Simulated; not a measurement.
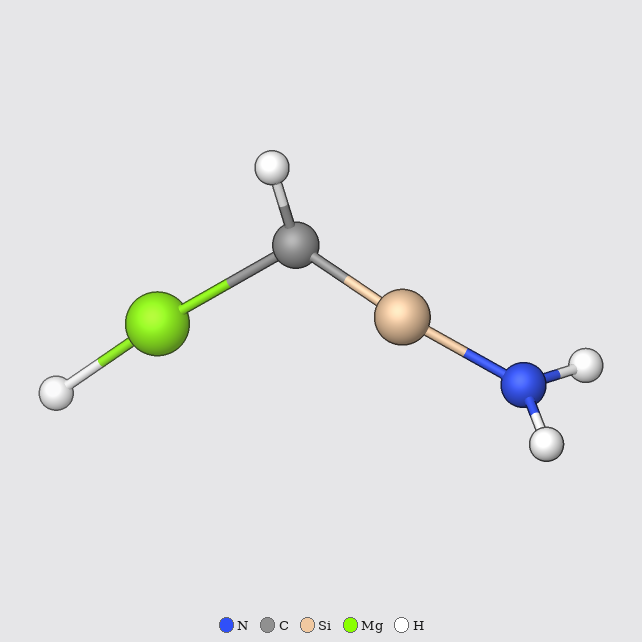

(Drawn from a calculation with the program.)

Ball-and-stick drawing of a structure. Every bond is drawn as one stick, whatever its order.

The species has charge +1 and is a spin singlet.

Give the formula.

CH4MgNSi(+), 8 atoms: 1 carbon, 4 hydrogen, 1 magnesium, 1 nitrogen and 1 silicon.

What is the point group of this geometry?

C1.

How many sets of symmetry-equivalent atoms are there?

8: 1 N, 1 C, 1 Si, 1 Mg, 1 H, 1 H, 1 H, 1 H.

Timing: the PBE0-D4/def2-TZVP run behind this (8 atoms in its input) took 32 s of wall time on 2 threads of Intel Xeon Platinum 8259CL. The host was shared, and the program was a development build.
